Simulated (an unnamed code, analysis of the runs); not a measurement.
# Scatterers in a linear Se chain, part 4 of 5

Wanted: T(E), conductance and thermopower of the chain with each of a few defects.

unnamed code; DFT LDA, plane waves, PAW; relaxation of a chain's period (the session's first sound run).

So far, transmission at the energy nearest the Fermi level, one spin: step 4 (transmission between the leads, 14 atoms, defect one atom …) 2.97; step 7 (16 atoms, defect HH set into the chain) 0.868.

## 9. Relaxing the junction, 14 atoms, defect one Se replaced by Si

This step: DFT LDA, plane waves, PAW; relaxation of a junction in a chain, ends held (unnamed code).

System of this step: linear Se chain, one Se replaced by Si. The cell holds 14 atoms: 13 Se and 1 Si. Cell: a = 7.500 Å, b = 7.500 Å, c = 32.538 Å, α = 90.0°, β = 90.0°, γ = 90.0°. Regions: held atoms, 7 atoms (7 Se); free atoms, 7 atoms (6 Se and 1 Si). Vacuum lies along a and b. The structure's axis is c.

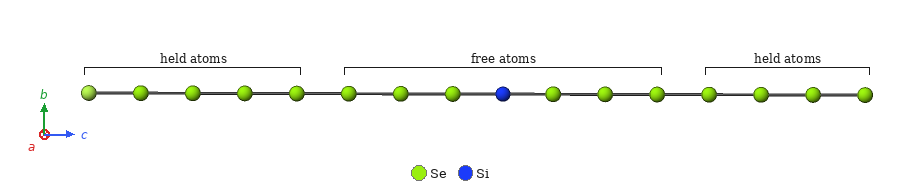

The cell of this step (selenium green, silicon blue). Some periodic images of atoms are drawn too.

7 atoms at the defect are free to relax, while 7 stay where the perfect chain has them, so that the ends still repeat as a lead.

The input, input.yaml:

```yaml
crystal:
  lattice:
    - [7.5, 0.0, 0.0]
    - [0.0, 7.5, 0.0]
    - [0.0, 0.0, 32.5381899415]
  atoms:
    - { symbol: Se, position: [0.5, 0.5, 0.0] }
    - { symbol: Se, position: [0.5, 0.5, 0.071784197] }
    - { symbol: Se, position: [0.5, 0.5, 0.143568395] }
    - { symbol: Se, position: [0.5, 0.5, 0.215352592] }
    - { symbol: Se, position: [0.5, 0.5, 0.28713679] }
    - { symbol: Se, position: [0.5, 0.5, 0.358920987] }
    - { symbol: Se, position: [0.5, 0.5, 0.430705185] }
    - { symbol: Si, position: [0.5, 0.5, 0.5] }
    - { symbol: Se, position: [0.5, 0.5, 0.569294815] }
    - { symbol: Se, position: [0.5, 0.5, 0.641079013] }
    - { symbol: Se, position: [0.5, 0.5, 0.71286321] }
    - { symbol: Se, position: [0.5, 0.5, 0.784647408] }
    - { symbol: Se, position: [0.5, 0.5, 0.856431605] }
    - { symbol: Se, position: [0.5, 0.5, 0.928215803] }
kpoints:
  mp_grid: { grid: [1, 1, 2] }
scf:
  occupations: { method: fermi_dirac, width: 0.05 }
hamiltonian:
  xc: lda
relax:
  constraints: [{ sites: [0, 1, 2, 3, 11, 12, 13] }]
  f_tol: 0.03
  max_steps: 40
```

On the command line:

```console
$ dft run input.yaml --threads 4 --pin off --max-ram 8192MiB --backend cpu --events-out ev --progress --plain --runs-dir out
```

Numbers of over 12 decimals in the logs are rounded to 6 here.

Output:

```text
[...]
Crystal: 14 atoms, lattice volume = 1830.273 Å³
Basis set: ecut = 420 eV, 35781 PW (Γ)
Bands: 128, of which v1, the nominal top of the filled ones, is band 106 counted from 1 (105 counted from 0)
Symmetry: 16 space group operations
[...]
k-points: 2
[...]
SCF iter   1: F=—  HF=-70578.985866 eV  |F-HF|=—  |Δ(HF+E_count)|=         —  Δρ=4.58e-3  dr2=8.79e-1  ethr=1.77e-3  ⟨swp⟩=6.0  Hψ=973  notcnv=0  defer=12
[...]
SCF iter   7: F=-70578.822893 eV  HF=-70578.822896 eV  |F-HF|=3.34e-6  |Δ(HF+E_count)|=   5.22e-6  Δρ=8.91e-6  dr2=4.65e-6  ethr=1.06e-8  ⟨swp⟩=4.0  Hψ=886  notcnv=0
SCF 1 converged in 7 iterations: F = -70578.822893 eV  dr2 = 4.65e-6
[...]
relax step   1: F+E_penalty+E_count = -70578.82289305 eV  Δ(F+E_penalty+E_count) = +0.000e0 eV  max|allowed force component| = 1.635e0 eV/Å  Δτ_max = 0.0000 Å  (7 SCF iters, dr2 threshold 2.25e-5 eV, accepted)
[...]
SCF iter   5: F=-70579.007570 eV  HF=-70579.007607 eV  |F-HF|=3.67e-5  |Δ(HF+E_count)|=   4.58e-5  Δρ=2.65e-5  dr2=4.13e-5  ethr=4.72e-8  ⟨swp⟩=3.0  Hψ=882  notcnv=0
SCF 2 converged in 5 iterations: F = -70579.007570 eV  dr2 = 4.13e-5
[...]
relax step   2: F+E_penalty+E_count = -70579.00757038 eV  Δ(F+E_penalty+E_count) = -1.847e-1 eV  max|allowed force component| = 1.051e0 eV/Å  Δτ_max = 0.0440 Å  (5 SCF iters, dr2 threshold 1.00e-4 eV, accepted)
SCF iter   1: F=—  HF=-70579.210665 eV  |F-HF|=—  |Δ(HF+E_count)|=         —  Δρ=2.15e-3  dr2=1.55e-1  ethr=2.78e-3  ⟨swp⟩=4.0  Hψ=510  notcnv=0  defer=7
[...]
SCF iter   6: F=-70579.171513 eV  HF=-70579.171530 eV  |F-HF|=1.65e-5  |Δ(HF+E_count)|=   4.41e-5  Δρ=2.44e-5  dr2=2.54e-5  ethr=3.26e-8  ⟨swp⟩=3.0  Hψ=920  notcnv=0
SCF 3 converged in 6 iterations: F = -70579.171513 eV  dr2 = 2.54e-5
relax step   3: F+E_penalty+E_count = -70579.17151325 eV  Δ(F+E_penalty+E_count) = -1.639e-1 eV  max|allowed force component| = 3.433e-1 eV/Å  Δτ_max = 0.1279 Å  (6 SCF iters, dr2 threshold 6.91e-5 eV, accepted)
[...]
relax step   4: F+E_penalty+E_count = -70579.18595288 eV  Δ(F+E_penalty+E_count) = -1.444e-2 eV  max|allowed force component| = 6.891e-2 eV/Å  Δτ_max = 0.0459 Å  (6 SCF iters, dr2 threshold 1.26e-5 eV, accepted)
SCF iter   1: F=—  HF=-70579.187702 eV  |F-HF|=—  |Δ(HF+E_count)|=         —  Δρ=1.48e-4  dr2=1.29e-3  ethr=9.61e-6  ⟨swp⟩=2.0  Hψ=419  notcnv=0  defer=19
[...]
SCF iter   7: F=-70579.187016 eV  HF=-70579.187016 eV  |F-HF|=3.41e-8  |Δ(HF+E_count)|=  8.59e-10  Δρ=9.59e-7  dr2=4.27e-8  ethr=4.72e-11  ⟨swp⟩=4.0  Hψ=755  notcnv=0
SCF 5 converged in 7 iterations: F = -70579.187016 eV  dr2 = 4.27e-8
relax step   5: F+E_penalty+E_count = -70579.18701612 eV  Δ(F+E_penalty+E_count) = -1.063e-3 eV  max|allowed force component| = 2.138e-3 eV/Å  Δτ_max = 0.0085 Å  (7 SCF iters, accepted)
SCF converged after 7 iterations
Free energy (F): -70579.187016 eV
[...]
Internal energy: -70579.061781 eV  (E = F + TS)
E sigma→0 (E₀):  -70579.124398 eV
Entropy (-TS):   -0.125236 eV (-8.945 meV/atom)
Fermi energy:    -3.038325 eV
[...]
--- Forces (eV/Å), atoms counted from 1 ---
  atom   1  Se     0.00000000    -0.00000000     0.00000000
  atom   2  Se     0.00000000     0.00000000    -0.43058865
  atom   3  Se     0.00000000     0.00000000     0.51183376
  atom   4  Se     0.00000000     0.00000000    -0.53425432
  atom   5  Se     0.00000000    -0.00000000    -0.00052799
  atom   6  Se     0.00000000     0.00000000     0.00213830
  atom   7  Se     0.00000000    -0.00000000     0.00149657
  atom   8  Si    -0.00000000     0.00000000     0.00000000
  atom   9  Se     0.00000000     0.00000000    -0.00149657
  atom  10  Se    -0.00000000     0.00000000    -0.00213830
  atom  11  Se     0.00000000     0.00000000     0.00052799
  atom  12  Se     0.00000000    -0.00000000     0.53425432
  atom  13  Se     0.00000000     0.00000000    -0.51183376
  atom  14  Se     0.00000000     0.00000000     0.43058865
  max |Σ_I F_I| component: 5.55e-17 eV/Å
--- Relaxed structure (5 steps of the walk, 5 accepted, 0 SCFs on fresh bases) ---
  F+E_penalty+E_count = -70579.18701612 eV   max|allowed force component| = 2.138e-3 eV/Å
  atoms:
    - { symbol: Se, position: [0.5, 0.5, 0.0] }
    - { symbol: Se, position: [0.5, 0.5, 0.071784197] }
    - { symbol: Se, position: [0.5, 0.5, 0.143568395] }
    - { symbol: Se, position: [0.5, 0.5, 0.215353] }
    - { symbol: Se, position: [0.5, 0.5, 0.286837] }
    - { symbol: Se, position: [0.5, 0.5, 0.355455] }
    - { symbol: Se, position: [0.5, 0.5, 0.435541] }
    - { symbol: Si, position: [0.5, 0.5, 0.5] }
    - { symbol: Se, position: [0.5, 0.5, 0.564459] }
    - { symbol: Se, position: [0.5, 0.5, 0.644545] }
    - { symbol: Se, position: [0.5, 0.5, 0.713163] }
    - { symbol: Se, position: [0.5, 0.5, 0.784647408] }
    - { symbol: Se, position: [0.5, 0.5, 0.856431605] }
    - { symbol: Se, position: [0.5, 0.5, 0.928215803] }
```

Wall time 26 s (4 threads of Arm Neoverse V1, shared host); peak memory 2.3 GiB; 1.7 min of CPU time.

Step by step:

```csv
step,energy less that of the first step (eV),largest force component (eV/Å)
1,0.0000,1.6351
2,-0.1847,1.0514
3,-0.3486,0.3433
4,-0.3631,0.0689
5,-0.3641,0.0021
```

The run keeps the 16 symmetry operations that it works with, so distortions that break them were not tested.

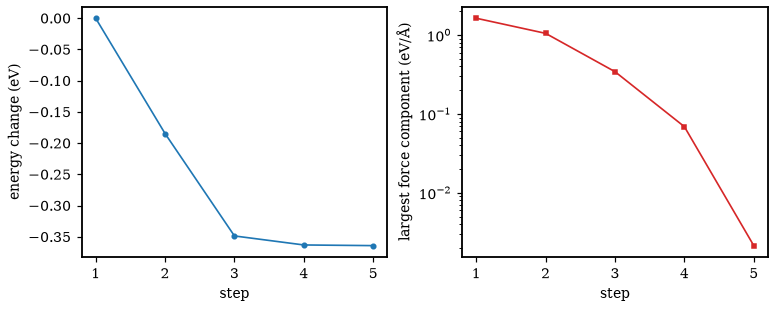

Energy and largest force along the relaxation.

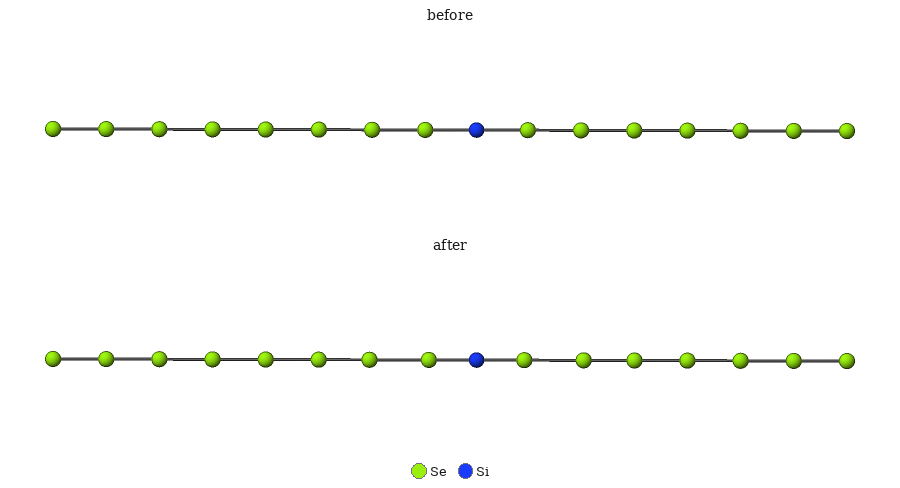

Before and after, at one scale.

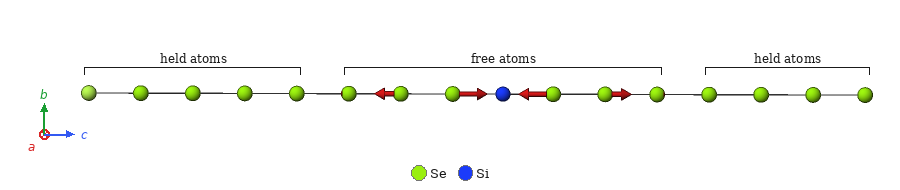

Displacements in the relaxation, exaggerated; the longest in the cell stands for 0.16 Å. Some periodic images of atoms are drawn too.

The atoms that moved most (Å):

```csv
atom,dx,dy,dz,length
Se9,0.000,0.000,-0.157,0.157
Se7,0.000,0.000,0.157,0.157
Se6,0.000,0.000,-0.113,0.113
Se10,0.000,0.000,0.113,0.113
Se11,0.000,0.000,0.010,0.010
Se5,0.000,0.000,-0.010,0.010
```

This step gave:

- energy at zero smearing: -70579.1244 eV

The largest force component on a free atom ends at 0.002 eV/Å, under the limit of 0.03. Si ends nearest to Se at 2.10 Å and Se at 2.10 Å.

## 10. Transmission, 14 atoms, defect one Se replaced by Si

This step: DFT LDA, plane waves, PAW; transmission of a junction in a chain (unnamed code).

The transmission is computed for this geometry in the same way.

The input, input.yaml:

```yaml
crystal:
  lattice:
    - [7.5, 0.0, 0.0]
    - [0.0, 7.5, 0.0]
    - [0.0, 0.0, 32.5381899415]
  atoms:
    - { symbol: Se, position: [0.5, 0.5, 0.0] }
    - { symbol: Se, position: [0.5, 0.5, 0.071784197] }
    - { symbol: Se, position: [0.5, 0.5, 0.143568395] }
    - { symbol: Se, position: [0.5, 0.5, 0.215352592] }
    - { symbol: Se, position: [0.5, 0.5, 0.2868368834] }
    - { symbol: Se, position: [0.5, 0.5, 0.3554548022] }
    - { symbol: Se, position: [0.5, 0.5, 0.4355406499] }
    - { symbol: Si, position: [0.5, 0.5, 0.5] }
    - { symbol: Se, position: [0.5, 0.5, 0.5644593501] }
    - { symbol: Se, position: [0.5, 0.5, 0.6445451978] }
    - { symbol: Se, position: [0.5, 0.5, 0.7131631166] }
    - { symbol: Se, position: [0.5, 0.5, 0.784647408] }
    - { symbol: Se, position: [0.5, 0.5, 0.856431605] }
    - { symbol: Se, position: [0.5, 0.5, 0.928215803] }
kpoints:
  mp_grid: { grid: [1, 1, 4] }
scf:
  occupations: { method: fermi_dirac, width: 0.05 }
hamiltonian:
  xc: lda
output:
  transmission:
    e_range: [-2, 2]
    de: 0.035
    kmesh: [1, 1]
    reduced_basis: true
    leads: [[13, 0]]
  dos: { projected: true, e_range: [-4, 3] }
  write_potential: true
  write_density: true
  volumetric_format: npy
```

Output:

```text
[...]
Crystal: 14 atoms, lattice volume = 1830.273 Å³
Basis set: ecut = 420 eV, 35781 PW (Γ)
Bands: 128, of which v1, the nominal top of the filled ones, is band 106 counted from 1 (105 counted from 0)
Symmetry: 16 space group operations
[...]
k-points: 3 of 4
[...]
SCF iter   1: F=—  HF=-70579.283088 eV  |F-HF|=—  |Δ(HF+E_count)|=         —  Δρ=4.49e-3  dr2=1.59e0  ethr=1.77e-3  ⟨swp⟩=6.0  Hψ=1496  notcnv=0  defer=14
[...]
SCF iter  12: F=-70579.158304 eV  HF=-70579.158304 eV  |F-HF|=2.76e-8  |Δ(HF+E_count)|=   3.73e-8  Δρ=6.22e-7  dr2=3.49e-8  ethr=4.72e-11  ⟨swp⟩=12.7  Hψ=1389  notcnv=0
SCF 1 converged in 12 iterations: F = -70579.158304 eV  dr2 = 3.49e-8
[...]
transmission: 41 of 246 steps passed
transmission: 82 of 246 steps passed
[...]
transmission: 246 of 246 steps passed
[...]
SCF converged after 12 iterations
Free energy (F): -70579.158304 eV
[...]
Internal energy: -70579.028046 eV  (E = F + TS)
E sigma→0 (E₀):  -70579.093175 eV
Entropy (-TS):   -0.130258 eV (-9.304 meV/atom)
Fermi energy:    -3.008241 eV
[...]
--- Band table (eV) ---
  k-point 0: bands = [... 102 lower, -3.9890, -3.4251, -3.4251, -3.1355, -3.0419, -3.0419, -2.4815, -2.4815, ... 18 higher]
  k-point 1: bands = [... 102 lower, -4.0685, -3.4899, -3.4899, -2.9783, -2.9783, -2.8315, -2.5251, -2.5251, ... 18 higher]
  k-point 2: bands = [... 102 lower, -4.0000, -3.5532, -3.5532, -2.9159, -2.9159, -2.5732, -2.5732, -2.4848, ... 18 higher]
--- Transmission ---
  basis      : 497 plane waves across, 41 finite elements along
  points     : 1, standing for a mesh of 1 x 1
[...]
filled         : 67.5 meV over the level at which it is neutral
    channels       : 3.000000e0 a spin
[...]
junction   : crystal 0 to crystal 0, 0.47 to 30.67 Å
    transmission   : 7.181206e-1 a spin
[...]
conductance    : 9.8839e13 S/m² at 300 K (9.8840e13 on every other energy)
[...]
resistance     : 7.6976e-3 Ω µm² beyond half of each lead's own
```

The job ended after 42 s (4 threads; peak memory 3.3 GiB; 2.6 min of CPU time).

Numbers from this step:

```
energy at zero smearing                                      : -70579.0932 eV
transmission at the energy nearest the Fermi level, one spin : 0.7181
step of the lead's Hamiltonian                               : 13.6 meV
conductance of the junction                                  : 0.7176 G₀
```

Transmission, one spin against energy, zero at the Fermi level:

```csv
energy (eV),"transmission, one spin"
-2.000,1.58
-1.790,2.28
-1.720,2.38
-1.615,2.06
-1.405,1.12
-1.195,0.741
-0.985,0.610
-0.810,0.575
-0.600,0.580
-0.390,0.621
-0.215,0.670
-0.005,0.718
0.205,0.721
0.415,0.691
0.590,0.671
0.800,0.657
1.010,0.625
1.185,0.701
1.395,0.804
1.605,0.906
1.815,0.981
```

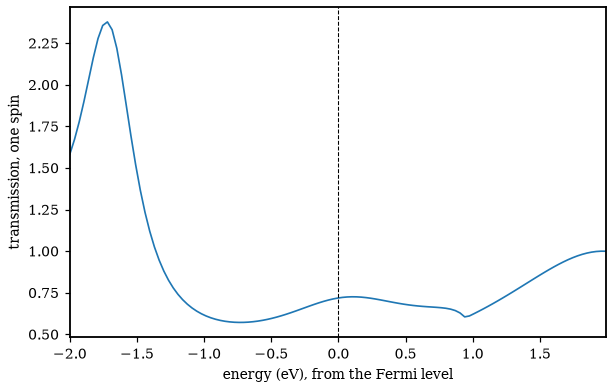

Transmission, one spin, plotted against energy.

Table of open channels of the lead, one spin by energy, zero at the Fermi level:

| energy (eV) | open channels of the lead, one spin |
| --- | --- |
| -2.000 | 3 |
| -1.790 | 3 |
| -1.615 | 3 |
| -1.405 | 3 |
| -1.195 | 3 |
| -0.985 | 3 |
| -0.810 | 3 |
| -0.600 | 3 |
| -0.390 | 3 |
| -0.215 | 3 |
| -0.005 | 3 |
| 0.205 | 3 |
| 0.415 | 3 |
| 0.590 | 3 |
| 0.800 | 3 |
| 1.010 | 1 |
| 1.185 | 1 |
| 1.395 | 1 |
| 1.605 | 1 |
| 1.815 | 1 |

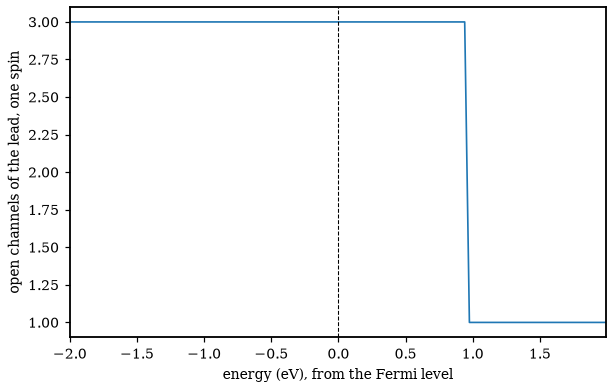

Open channels of the lead, one spin, plotted against energy.

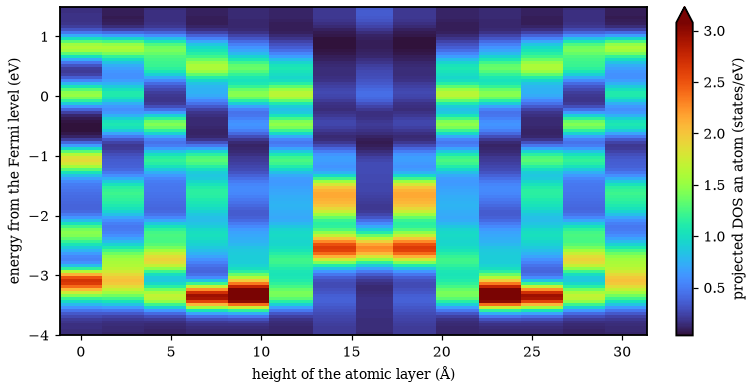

Projected DOS an atom over height of the atomic layer and energy from the Fermi level. Layers: Se Se Se Se Se Se Se Si Se Se Se Se Se Se (hydrogen named only where alone); broadened by a Gaussian of 0.15 eV, since few k-points sample the long cell.

The conductance is 0.718 G₀, with 3 channels a spin open in the lead. The lead's Hamiltonian steps by 13.6 meV, which the program lets pass, though it counts in the error estimate.

## 11. Landauer integrals, 14 atoms (run 2)

This step: Landauer integrals over the computed T(E), interpolated linearly between its energies (analysis of the runs above).

Numbers from this step:

| Item | Value |
| --- | --- |
| conductance at 300 K, interpolated from T(E) | 0.7174 G₀ |
| thermopower at 300 K | -1.282 μV/K |
| Lorenz number over L0 | 0.9941 |

T(E) held rigid; rough near sharp steps of T(E). Conductance at 300 K against shift of the leads' level:

```csv
shift of the leads' level (eV),conductance at 300 K (G₀)
-1.6,1.97
-1.4,1.12
-1.2,0.752
-1.0,0.618
-0.8,0.576
-0.6,0.581
-0.4,0.619
-0.2,0.674
0.0,0.717
0.2,0.720
0.4,0.694
0.6,0.670
0.8,0.655
1.0,0.625
1.2,0.708
1.4,0.806
1.6,0.903
```

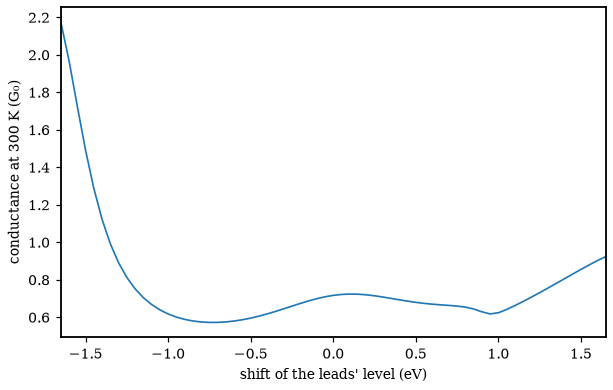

Conductance at 300 K, plotted against shift of the leads' level.

T(E) held rigid; rough near sharp steps of T(E). Thermopower at 300 K against shift of the leads' level:

```
shift of the leads' level (eV)  thermopower at 300 K (μV/K)
                         -1.50                         21.5
                         -1.25                         12.5
                         -1.00                         4.57
                         -0.75                        0.288
                         -0.50                        -2.36
                         -0.25                        -3.17
                          0.00                        -1.28
                          0.25                         1.21
                          0.50                         1.27
                          0.75                         1.01
                          1.00                        -2.86
                          1.25                        -4.82
                          1.50                        -4.17
```

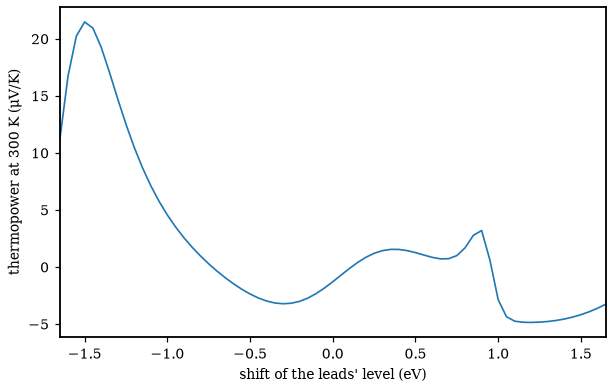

Thermopower at 300 K, plotted against shift of the leads' level.

The two levels move by half the bias each and T(E) is held rigid. The current from the zero-bias T(E) by bias:

```csv
bias (V),current from the zero-bias T(E) (μA)
0.000,0
0.100,5.56
0.200,11.1
0.300,16.6
0.400,22.0
0.500,27.4
0.600,32.7
0.700,37.9
0.800,43.0
0.900,48.0
1.000,53.0
1.100,57.9
1.200,62.8
1.300,67.6
1.400,72.4
1.500,77.2
1.600,82.0
1.700,86.8
1.800,91.5
1.900,96.2
2.000,101
```

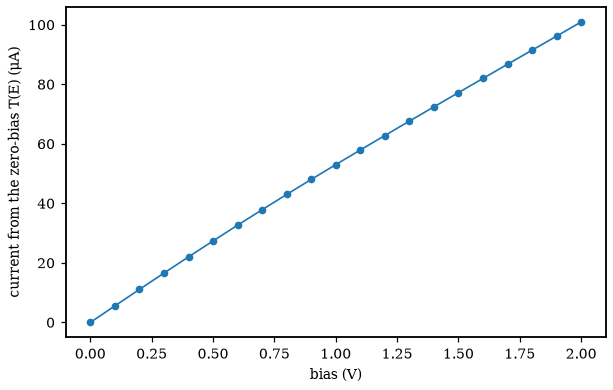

Current from the zero-bias T(E) against bias.

The thermopower is -1.28 μV/K. The Lorenz ratio is 0.99, where the Wiedemann-Franz law gives 1. Moving the level by up to 0.1 eV either way gives -2.3 to -0.13 μV/K.

(Continued in part 5 of 5.)

[Logs are printed without paths, hosts, clocks, repeated set-up lines and the standing remarks that a program may print on its own settings, such as how far it seeks lower states.]

[Hosts, paths, dates, database ids (printed as entryN), source tags and the programs' standing remarks are cut or masked in the printed files.]
